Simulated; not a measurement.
## Bands, cutoff and cost in G0W0 for WS2/WS2/WS2 (multilayer of trigonal-prismatic sheets)

How do accuracy and time trade against each other in G0W0 on WS2/WS2/WS2 (multilayer of trigonal-prismatic sheets)?

Program: an electronic-structure code. Level of theory: G0W0 on PBE, plane waves, PAW. Results are calculated unless marked as measured.

## (1) Set-up

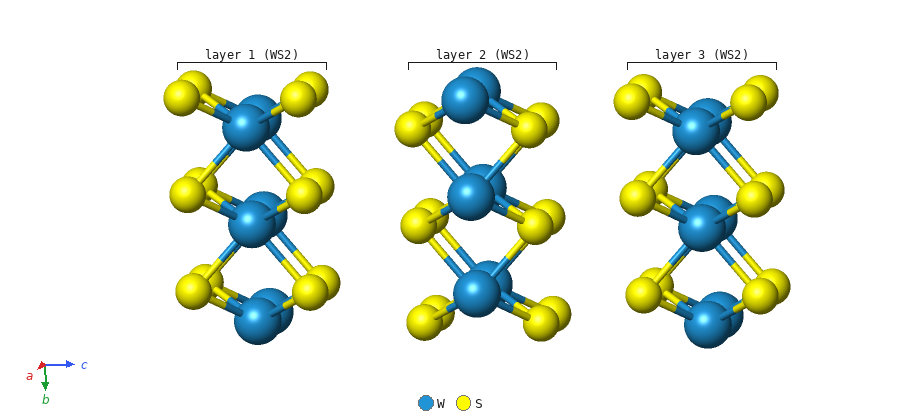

Start, viewed from the side, with the c axis across the page; tungsten blue, sulfur yellow. 2×3×1 cells are drawn.

The cell holds 9 atoms: 3 W and 6 S. Cell: a = 3.156 Å, b = 3.156 Å, c = 53.800 Å, α = 90.0°, β = 90.0°, γ = 120.0°. Regions: layer 1 (WS2), 3 atoms (1 W and 2 S); layer 2 (WS2), 3 atoms (1 W and 2 S); layer 3 (WS2), 3 atoms (1 W and 2 S). Vacuum lies along c.

Structure file:

```cif
data_structure
_symmetry_space_group_name_H-M 'P 1'
_symmetry_Int_Tables_number 1
_cell_length_a 3.1559
_cell_length_b 3.1559
_cell_length_c 53.8000
_cell_angle_alpha 90.000
_cell_angle_beta 90.000
_cell_angle_gamma 120.000
_cell_volume 464.04
loop_
_atom_site_label
_atom_site_type_symbol
_atom_site_fract_x
_atom_site_fract_y
_atom_site_fract_z
_atom_site_occupancy
W1 W 0.33333 0.66667 0.38701 1
S2 S 0.66667 0.33333 0.41628 1
S3 S 0.66667 0.33333 0.35771 1
W4 W 0.66667 0.33333 0.50000 1
S5 S 0.33333 0.66667 0.52925 1
S6 S 0.33333 0.66667 0.47075 1
W7 W 0.33333 0.66667 0.61299 1
S8 S 0.66667 0.33333 0.64229 1
S9 S 0.66667 0.33333 0.58372 1
```

The structure was relaxed with PBE-D3(BJ). The runs that relaxed it are not among those shown. Spin-orbit coupling is left out unless a step names it. The default PAW set here is soft_2. Its files were made with PBE. The Coulomb interaction is cut off across the vacuum.

## (2) 246 empty bands, screening to 38 eV

G0W0 replaces the xc potential by the self-energy, built once from these orbitals. Only a window of levels is corrected, while the sums run over the empty bands that the input names.

The input, input.yaml:

```yaml
crystal:
  lattice:
    - [3.1558784816, 0.0, 0.0]
    - [-1.5779392408, 2.7330709363, 0.0]
    - [0.0, 0.0, 53.8]
  atoms:
    - { symbol: W, position: [0.3333333333, 0.6666666667, 0.3870100169] }
    - { symbol: S, position: [0.6666666667, 0.3333333333, 0.4162776184] }
    - { symbol: S, position: [0.6666666667, 0.3333333333, 0.3577055322] }
    - { symbol: W, position: [0.6666666667, 0.3333333333, 0.5] }
    - { symbol: S, position: [0.3333333333, 0.6666666667, 0.5292536339] }
    - { symbol: S, position: [0.3333333333, 0.6666666667, 0.4707463661] }
    - { symbol: W, position: [0.3333333333, 0.6666666667, 0.6129899831] }
    - { symbol: S, position: [0.6666666667, 0.3333333333, 0.6422944678] }
    - { symbol: S, position: [0.6666666667, 0.3333333333, 0.5837223816] }
  periodic: [true, true, false]
kpoints:
  mp_grid: { grid: [9, 9, 1] }
hamiltonian:
  xc: pbe
scf:
  occupations: { method: fixed }
gw:
  n_empty_bands: 246
  ecut_chi: 38
  qp_bands: [v3, c3]
  qp_kpoints: band_edges
  screening: { model: contour_deformation }
```

The run is started by

```bash
dft run input.yaml --threads 3 --pin off --max-ram 92160MiB --backend cuda --events-out ev --progress --plain --runs-dir out --devices 1 --max-vram 13GiB
```

Numbers of over 12 decimals in the logs are rounded to 6 here.

The program printed:

```text
GPUs: using 1 of 1 available (devices: 1).
Engine: dft, x86_64-unknown-linux-gnu
Pseudopotentials: kind: paw
Pseudopotential: W, paw, valence charge 14, recommended cutoff 420 eV (normal), W.paw
Pseudopotential: S, paw, valence charge 6, recommended cutoff 420 eV (normal), S.paw
Functional definition: PBE
  parameter kappa = 0.804
  parameter beta = 0.066725
  exchange = pbe_x(kappa = kappa, mu = beta*pi^2/3)
  correlation = pbe_c(beta = beta)
device memory: the entry about to start is reckoned to put 4.6 GiB on a device that reports 33.3 GiB free (of which the cap on the GPU budget leaves the run 13.0 GiB)
GPU FFT provider: cuFFT
GPU libraries: cuBLAS 13.8.2, cuFFT 12.4.0, cuSOLVER 12.3.4
Crystal: 9 atoms, lattice volume = 464.038 Å³
Basis set: ecut = 420 eV, 8963 PW (Γ)
Bands: 48, of which v1, the nominal top of the filled ones, is band 39 counted from 1 (38 counted from 0)
Symmetry: 12 space group operations
Space group: P-6m2 (ITA 187), of the structure as read, at distance tolerance 7.7e-5 Å
k-points: 12 of 81 (time reversal used)
Non-local potential: W, projectors of the file, l = 0: 3, l = 1: 2, l = 2: 2, l = 3: 1
Non-local potential: S, projectors of the file, l = 0: 2, l = 1: 2, l = 2: 2
PAW form: soft (Blöchl's): semilocal exchange-correlation on the pseudo side does not see the compensation charge
PAW one-centre angular grid: W, 590 points (default); XC on 64 Gauss nodes
PAW one-centre angular grid: S, 110 points (default); XC on 64 Gauss nodes
Initial density: superposition of atomic densities (neutral atoms: chi_scale 0, normalization atom), corrected by the library's trained network
Initial wavefunctions: pseudopotential atomic-orbital guess
GPU buffer pool allocated for 207360 grid points (all kernels)
GPU transforms: local potential and band sums: pruned to the plane-wave sphere, on 24×24×360
Functional: x = pbe(κ = 0.804, μ = 0.219515), c = pbe(β = 0.066725)
SCF iter   1: F=—  HF=-36574.124463 eV  |F-HF|=—  |Δ(HF+E_count)|=         —  Δρ=3.19e-3  dr2=6.32e-2  ethr=1.77e-3  ⟨swp⟩=7.2  Hψ=3128  notcnv=0  defer=71
preconditioner: auto → Resta (q_TF=auto, 2.027 Å⁻¹)  ε∞=3.3  [insulator: Δε(μ)=1.200 eV  Ē_g=8.435 eV  n_scr=34 (ndim 8)  ℏωp=12.7 eV  f_vac=0.650  ε∞_Penn≈3.3  vacuum switching on, ρ_ref=5.2e-3 e/Å³]
SCF iter   2: F=—  HF=-36574.138654 eV  |F-HF|=—  |Δ(HF+E_count)|=   1.42e-2  Δρ=1.92e-3  dr2=3.79e-2  ethr=8.10e-5  ⟨swp⟩=4.7  Hψ=1511  notcnv=0  defer=83
SCF iter   3: F=—  HF=-36574.138129 eV  |F-HF|=—  |Δ(HF+E_count)|=   5.24e-4  Δρ=1.24e-3  dr2=3.28e-3  ethr=4.86e-5  ⟨swp⟩=3.6  Hψ=969  notcnv=0  defer=84
SCF iter   4: F=—  HF=-36574.142670 eV  |F-HF|=—  |Δ(HF+E_count)|=   4.54e-3  Δρ=4.40e-4  dr2=1.80e-3  ethr=4.21e-6  ⟨swp⟩=3.6  Hψ=1317  notcnv=0  defer=83
SCF iter   5: F=—  HF=-36574.142690 eV  |F-HF|=—  |Δ(HF+E_count)|=   2.01e-5  Δρ=9.45e-5  dr2=5.96e-5  ethr=2.31e-6  ⟨swp⟩=2.6  Hψ=873  notcnv=0  defer=83
SCF iter   6: F=—  HF=-36574.142709 eV  |F-HF|=—  |Δ(HF+E_count)|=   1.95e-5  Δρ=4.03e-5  dr2=1.04e-5  ethr=7.64e-8  ⟨swp⟩=3.0  Hψ=1263  notcnv=0  defer=83
SCF iter   7: F=—  HF=-36574.142713 eV  |F-HF|=—  |Δ(HF+E_count)|=   3.46e-6  Δρ=1.18e-5  dr2=1.65e-6  ethr=1.34e-8  ⟨swp⟩=3.4  Hψ=1261  notcnv=0  defer=83
SCF iter   8: F=—  HF=-36574.142713 eV  |F-HF|=—  |Δ(HF+E_count)|=   1.49e-7  Δρ=5.08e-6  dr2=1.94e-7  ethr=2.11e-9  ⟨swp⟩=2.8  Hψ=993  notcnv=0  defer=80
SCF iter   9: F=—  HF=-36574.142713 eV  |F-HF|=—  |Δ(HF+E_count)|=   2.81e-8  Δρ=4.79e-6  dr2=3.24e-7  ethr=1.28e-10  ⟨swp⟩=19.3  Hψ=3506  notcnv=0
SCF iter  10: F=-36574.142713 eV  HF=-36574.142713 eV  |F-HF|=1.72e-9  |Δ(HF+E_count)|=   5.28e-8  Δρ=8.75e-7  dr2=3.95e-9  ethr=1.28e-10  ⟨swp⟩=2.4  Hψ=1727  notcnv=0
SCF 1 converged in 10 iterations: F = -36574.142713 eV  dr2 = 3.95e-9
  greatest PAW one-centre occupation: 1.000 electrons in one spin orbital (limit 2), on the W atom at site 0 (counted from 0), in its partial waves of l = 0
device memory: the entry about to start is reckoned to put 5.6 GiB (of the 5.7 GiB reckoned in all, the device holds 0.1 GiB already) on a device that reports 33.1 GiB free (of which the cap on the GPU budget leaves the run 12.9 GiB)
NSCF: frozen V_eff on 12 k-points
the band table was solved once the SCF had ended and its energy, with any forces and stress, was formed, with the checks that follow a solve (3105 applications of the Hamiltonian). They found nothing against the state; the energy, forces and stress were not computed again (output.eigenvalues in the input reference)
device memory: the entry about to start is reckoned to put 6.3 GiB on a device that reports 33.3 GiB free (of which the cap on the GPU budget leaves the run 13.0 GiB)
NSCF: frozen V_eff on 12 k-points
G₀W₀ screening: q 1/12
[... further progress lines ...]
device memory: the entry about to start is reckoned to put 1.4 GiB on a device that reports 54.8 GiB free (of which the cap on the GPU budget leaves the run 13.0 GiB)
NSCF: frozen V_eff on 1 k-points
SCF converged after 10 iterations
Free energy (F): -36574.142713 eV
Harris-Foulkes:  -36574.142713 eV  (|F-HF|=1.72e-9)
Internal energy: -36574.142713 eV  (E = F + TS)
E sigma→0 (E₀):  -36574.142713 eV
Fermi energy:    -5.134179 eV
--- Per-component energies (eV) ---
  E_band       = -1867.866268
  E_kinetic    = 2000.931329
  E_local      = -487659.446665  (includes V_loc(G=0)·N_el)
  E_nonlocal   = 172.112158
  E_hartree    = 242635.101284
  E_xc         = -1387.358322
  E_vxc        = -1246.307672  (∫ρ·V_xc dr)
  E_paw        = -29289.464662  (= ΣΔE_a)
  E_vpaw       = -405.358876  (= ΣTr[D̂ρ^β])
  E_aug_tail   = -0.000186  (compensation charges beyond the density's cutoff)
  E_ewald      = 236953.982351
  E_smearing   = -0.000000  (= −TS)
  E_closure    = 0.000000  (closes the sum)
  Σ components = -36574.142713   (vs F -36574.142713, Δ=0.00e0)
--- Band table (eV; the first three rows and the last of 12) ---
  k-point 0: bands = [... 35 lower, -7.0385, -6.1023, -5.5018, -5.1342, -2.7774, -2.7774, -2.7693, -2.7693, ... 5 higher]
  k-point 1: bands = [... 35 lower, -6.7115, -6.1269, -5.7085, -5.5019, -3.0879, -3.0232, -2.9261, -2.9015, ... 5 higher]
  k-point 2: bands = [... 35 lower, -6.9598, -6.4745, -6.3952, -6.3847, -3.6291, -3.3656, -3.1823, -3.0791, ... 5 higher]
  k-point 11: bands = [... 35 lower, -8.0293, -5.7929, -5.7035, -5.6223, -3.7699, -3.7565, -3.7564, -2.9129, ... 5 higher]
--- G₀W₀: contour deformation, 7 samples at zero and on the imaginary axis and 2 off it, 81 q-points, 246 empty bands' worth ---
  eigenvalues of the whole cell's RPA ε∞ on this k-mesh (on a slab, of 1 + 4πα/V) = 1.2823, 5.4059, 5.4059; static W/v taken at q = 0 is 0.325850
  gw.qp_kpoints: band_edges: 9 of 12 stored k-points solved, in 1 pass; an edge of the gap read off the rows below is read off those points alone
    valence top: of the k-points left out ik 8 came nearest to being solved in a further pass, in band 39 (counted from 1, as in the quasiparticle table): it holds the edge there only if its correction is more favourable than any solved in that band by at least 1.060 eV; those differ by 0.132 eV
    conduction bottom: of the k-points left out ik 3 came nearest to being solved in a further pass, in band 40 (counted from 1, as in the quasiparticle table): it holds the edge there only if its correction is more favourable than any solved in that band by at least 0.562 eV; those differ by 0.209 eV
    ik  band        ε_KS         Σx   Σc(E_QP)       V_xc       Z   E_QP_lin       E_QP  E_QP is
     0    37     -6.1023   -18.2738     1.4050   -17.0197  0.7540    -5.9519    -5.9515  root
     0    38     -5.5018   -18.8975     1.3089   -17.8381  0.7598    -5.2531    -5.2522  root
     0    39     -5.1342   -19.3180     1.0572   -18.5979  0.7627    -4.7982    -4.7970  root
     0    40     -2.7774   -13.7733    -3.6195   -18.3702  0.7617    -1.7784    -1.8001  root
     0    41     -2.7774   -13.7733    -3.6195   -18.3702  0.7617    -1.7784    -1.8001  root
     0    42     -2.7693   -13.7988    -3.5562   -18.3351  0.7570    -1.7657    -1.7892  root
     1    37     -6.1269   -18.5752     1.4501   -17.2989  0.7540    -5.9537    -5.9532  root
     1    38     -5.7085   -19.0505     1.4176   -17.8791  0.7583    -5.4632    -5.4624  root
     1    39     -5.5019   -19.2437     1.2247   -18.3250  0.7611    -5.1971    -5.1959  root
     1    40     -3.0879   -13.5424    -3.3964   -17.8182  0.7560    -2.1899    -2.2086  root
     1    41     -3.0232   -13.4751    -3.4204   -17.7887  0.7543    -2.1101    -2.1301  root
     1    42     -2.9261   -13.6486    -3.5551   -18.1339  0.7574    -1.9747    -1.9960  root
     2    37     -6.4745   -18.9707     1.6207   -17.5482  0.7512    -6.2769    -6.2762  root
     2    38     -6.3952   -19.0636     1.6189   -17.6486  0.7511    -6.1920    -6.1913  root
     2    39     -6.3847   -19.0644     1.5938   -17.6908  0.7536    -6.1653    -6.1645  root
     2    40     -3.6291   -13.2114    -3.3310   -17.3358  0.7647    -2.8234    -2.8357  root
     2    41     -3.3656   -13.3101    -3.3975   -17.5390  0.7597    -2.5188    -2.5341  root
     2    42     -3.1823   -14.3766    -3.4029   -18.7002  0.7556    -2.2417    -2.2616  root
     5    37     -6.2969   -19.0631     1.5653   -17.7011  0.7521    -6.0943    -6.0936  root
     5    38     -6.1533   -19.2002     1.5633   -17.8642  0.7538    -5.9269    -5.9260  root
     5    39     -6.1154   -19.1953     1.4789   -17.9712  0.7564    -5.8616    -5.8607  root
     5    40     -3.6572   -13.2580    -3.2175   -17.2781  0.7647    -2.8423    -2.8548  root
     5    41     -3.4305   -13.3773    -3.3052   -17.5290  0.7604    -2.5686    -2.5840  root
     5    42     -3.1745   -13.6753    -3.4413   -18.0079  0.7586    -2.2647    -2.2832  root
[...]
10    41     -3.2726   -15.6496    -3.3972   -19.9725  0.7542    -2.3270    -2.3470  root
    10    42     -3.2023   -15.8692    -3.4314   -20.2417  0.7548    -2.2404    -2.2613  root
    11    37     -5.7929   -18.5936     0.9734   -17.8794  0.7624    -5.5346    -5.5338  root
    11    38     -5.7035   -18.7706     0.9389   -18.1036  0.7601    -5.4325    -5.4316  root
    11    39     -5.6223   -18.9714     0.9206   -18.3608  0.7622    -5.3133    -5.3122  root
    11    40     -3.7699   -15.8590    -3.1450   -19.9233  0.7651    -2.8353    -2.8506  root
    11    41     -3.7565   -15.8553    -3.1363   -19.9285  0.7609    -2.8025    -2.8196  root
    11    42     -3.7564   -15.8586    -3.1364   -19.9319  0.7609    -2.8024    -2.8195  root
```

Wall time 49 s (1 × NVIDIA H100 80GB HBM3 (shared by 6 runs) with 3 threads of AMD EPYC 7R13 (Zen 3), shared host); peak memory 1.9 GiB.

This step gave:

| Item | Value |
| --- | --- |
| bands summed | 285 |
| plane waves in the screening matrix | 277 |
| q-points in the mesh | 81 |
| G0W0 gap on the mesh | 1.675 eV |
| k of the valence top | 0, 0, 0 |
| k of the conduction bottom | 0.1111, 0.2222, 0 |
| starting gap on the mesh | 1.236 eV |
| Z at the valence top | 0.7627 |
| Z at the conduction bottom | 0.7675 |
| least direct G0W0 gap on the computed points | 2.462 eV |

The gap on the mesh goes from 1.24 eV to 1.67 eV, a correction of +0.44 eV. Between the two edge states, bare exchange in place of the xc potential would open the gap by 4.72 eV, and correlation takes back 4.28 eV.

## (3) 617 empty bands, screening to 70 eV

Another rung: the empty bands reach about as high as the screening cutoff, so the two stay in balance.

Edit input.yaml of step 2 so:

```diff
@@ -22,5 +22,6 @@
   occupations: { method: fixed }
+  convergence: { dr2_threshold: 1.0e-10 }
 gw:
-  n_empty_bands: 246
-  ecut_chi: 38
+  n_empty_bands: 617
+  ecut_chi: 70.0
   qp_bands: [v3, c3]
```

The program printed:

```text
GPUs: using 1 of 1 available (devices: 1).
[...]
GPU FFT provider: cuFFT
GPU libraries: cuBLAS 13.8.2, cuFFT 12.4.0, cuSOLVER 12.3.4
Crystal: 9 atoms, lattice volume = 464.038 Å³
Basis set: ecut = 420 eV, 8963 PW (Γ)
Bands: 48, of which v1, the nominal top of the filled ones, is band 39 counted from 1 (38 counted from 0)
[... 1 set-up line as in the run before ...]
[...]
k-points: 12 of 81 (time reversal used)
[...]
GPU buffer pool allocated for 207360 grid points (all kernels)
[...]
SCF iter   1: F=—  HF=-36574.124463 eV  |F-HF|=—  |Δ(HF+E_count)|=         —  Δρ=3.19e-3  dr2=6.32e-2  ethr=1.77e-3  ⟨swp⟩=7.2  Hψ=3128  notcnv=0  defer=71
[...]
SCF iter  12: F=-36574.142713 eV  HF=-36574.142713 eV  |F-HF|=7.49e-10  |Δ(HF+E_count)|=  3.27e-10  Δρ=6.01e-8  dr2=1.75e-11  ethr=1.00e-12  ⟨swp⟩=18.4  Hψ=3342  notcnv=0
SCF 1 converged in 12 iterations: F = -36574.142713 eV  dr2 = 1.75e-11
[...]
NSCF: frozen V_eff on 12 k-points
[...]
WARN: eigensolver did not converge (k=1): 2 band(s) unlocked after 6 eigensolves, warm-restarted (20 sweeps on the last) at ethr=1.23e-11 eV (storage-precision floor; scheduled 1.00e-12 eV) (lowest unlocked band 659, counted from 0; max residual 1.62e-2 eV among the unlocked bands, 1.62e-2 eV over every band; other slots of this pass that fall short are told together in one closing line; warning suppressed until the next SCF loop or pass starts)
[...]
0    41     -2.7774   -13.7733    -3.9624   -18.3702  0.7537    -2.1348    -2.1429  root
     0    42     -2.7693   -13.7988    -3.8974   -18.3351  0.7490    -2.1215    -2.1304  root
     1    37     -6.1268   -18.5752     1.1471   -17.2989  0.7470    -6.2564    -6.2561  root *
     1    38     -5.7084   -19.0505     1.0876   -17.8791  0.7504    -5.7924    -5.7922  root *
     1    39     -5.5019   -19.2437     0.8852   -18.3250  0.7529    -5.5354    -5.5353  root *
     1    40     -3.0879   -13.5424    -3.7227   -17.8182  0.7477    -2.5282    -2.5348  root *
     1    41     -3.0232   -13.4751    -3.7436   -17.7886  0.7462    -2.4460    -2.4532  root *
     1    42     -2.9260   -13.6486    -3.8808   -18.1338  0.7496    -2.3135    -2.3216  root *
     2    37     -6.4744   -18.9707     1.3111   -17.5482  0.7438    -6.5860    -6.5858  root
     2    38     -6.3952   -19.0636     1.3043   -17.6486  0.7436    -6.5060    -6.5057  root
[...]
7    37     -6.5618   -18.8511     1.5029   -17.2051  0.7487    -6.7053    -6.7049  root *
     7    38     -6.4954   -18.9953     1.4480   -17.4057  0.7461    -6.6373    -6.6370  root *
     7    39     -6.4538   -19.1161     1.4105   -17.5856  0.7481    -6.5741    -6.5739  root *
     7    40     -3.4100   -14.1574    -3.8505   -18.5246  0.7540    -2.8882    -2.8933  root *
     7    41     -3.1793   -14.3834    -3.9164   -18.8520  0.7482    -2.6204    -2.6270  root *
     7    42     -2.9230   -15.0614    -4.0487   -19.6904  0.7434    -2.3345    -2.3428  root *
[...]
11    39     -5.6222   -18.9714     0.5744   -18.3608  0.7547    -5.6585    -5.6584  root
    11    40     -3.7698   -15.8590    -3.5171   -19.9233  0.7570    -3.2179    -3.2227  root
    11    41     -3.7564   -15.8553    -3.5057   -19.9285  0.7529    -3.1835    -3.1890  root
    11    42     -3.7563   -15.8586    -3.5058   -19.9319  0.7529    -3.1833    -3.1888  root
[key lines of the parts left out:]
SCF converged after 12 iterations
Free energy (F): -36574.142713 eV
Fermi energy:    -5.134113 eV
```

The job ended after 2.9 min (1 × NVIDIA H100 80GB HBM3 (shared by 6 runs) with 3 threads; peak memory 3.4 GiB; 5.2 min of CPU time).

Numbers from this step:

* bands summed: 656
* plane waves in the screening matrix: 601
* q-points in the mesh: 81
* G0W0 gap on the mesh: 1.722 eV
* k of the valence top: 0, 0, 0
* k of the conduction bottom: 0.1111, 0.2222, 0
* starting gap on the mesh: 1.236 eV
* Z at the valence top: 0.7543
* Z at the conduction bottom: 0.7604
* least direct G0W0 gap on the computed points: 2.436 eV

Against the run with 9×9×1 mesh, 246 empty bands, screening to 38 eV, the gap moves by +0.05 eV.

## (4) Convergence and cost

Times are wall times on 1 × NVIDIA H100 80GB HBM3 (shared by 6 runs) with 3 threads of AMD EPYC 7R13 (Zen 3), shared host, good to a factor of about two.

| mesh | files | frequency | bands summed | cutoff (eV) | start (eV) | G0W0 (eV) | time | host memory (GiB) |
| --- | --- | --- | --- | --- | --- | --- | --- | --- |
| 9×9×1 | default PAW | contour deformation | 285 | 38 | 1.236 | 1.675 | 49 s | 1.9 |
| 9×9×1 | default PAW | contour deformation | 656 | 70 | 1.236 | 1.722 | 2.9 min | 3.4 |

The parts of the quasiparticle energy at the two band edges (eV; QP = start + Σx + Σc − Vxc):

| run | edge | start | Σx | Σc | Vxc | Z | QP |
| --- | --- | --- | --- | --- | --- | --- | --- |
| 285 bands | valence top | -5.13 | -19.32 | 1.06 | -18.60 | 0.76 | -4.80 |
| 285 bands | conduction bottom | -3.90 | -13.32 | -3.23 | -17.32 | 0.77 | -3.12 |
| 656 bands | valence top | -5.13 | -19.32 | 0.71 | -18.60 | 0.75 | -5.15 |
| 656 bands | conduction bottom | -3.90 | -13.32 | -3.53 | -17.32 | 0.76 | -3.42 |

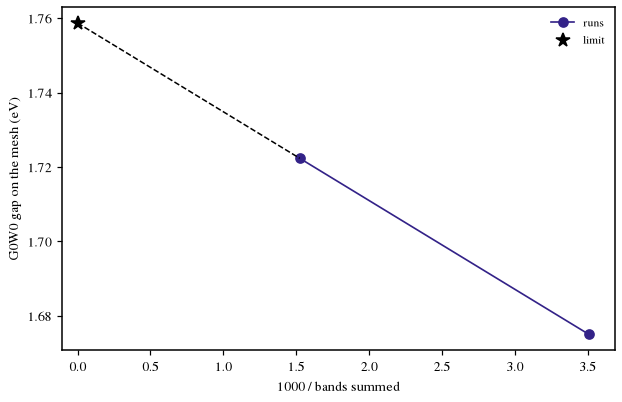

The gap against one over the number of bands; the dashed line carries the two highest rungs to the limit.

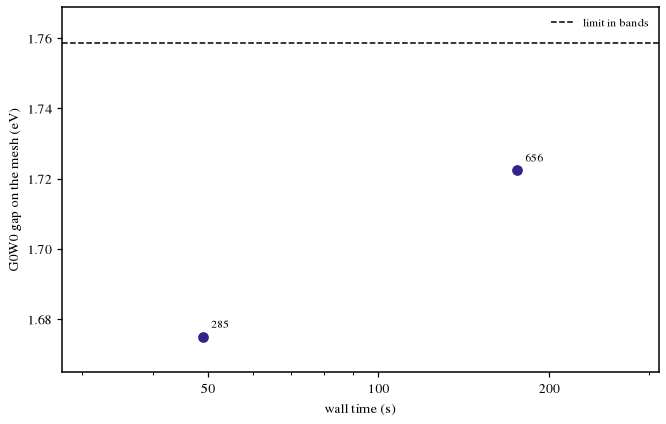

Result against wall time.

## (5) Summary of results

| Quantity | Value |
| --- | --- |
| 285 bands, 38 eV | 1.675 eV |
| 656 bands, 70 eV | 1.722 eV |
| estimated limit in bands and cutoff | 1.76 eV |
| mesh and start | 9×9×1, PBE |

What this shows: A line in one over the bands through the two rungs gives 1.76 eV, +0.04 eV from the top rung; with two points alone it is an unchecked estimate. The rungs stand 0.08 eV (285 bands) and 0.04 eV (656 bands) from it. From 285 to 656 bands the gap moves by +0.05 eV while the time grows 3.6-fold. Σc changes by −0.35 eV at the valence top and −0.30 eV at the conduction bottom, so the levels themselves move more than the gap between them. The 9×9×1 mesh misses a band edge: over a band path and its finer mesh (run apart) the PBE gap is 1.13 eV, so the G0W0 gap over the zone may lie about 0.10 eV below its value on the mesh. The mesh in the plane is coarse for a sheet; gap and any exciton binding can still move on denser ones. The many-body steps are scalar-relativistic: spin-orbit coupling is not in them.

[Paths, hosts, dates, memory and timing lines, banners, echoed tables and standing remarks are left out of the program output.]

[Logs are printed without paths, hosts, clocks, repeated set-up lines and the standing remarks that a program may print on its own settings, such as how far it seeks lower states.]

[Runs of the session that timed out or met a known fault of the program may be left out.]

[Cells called generated may have been cut or substituted from an entry of the Crystallography Open Database or the Materials Project.]

[Hosts, paths, dates, database ids (printed as entryN), source tags and the programs' standing remarks are cut or masked in the printed files.]
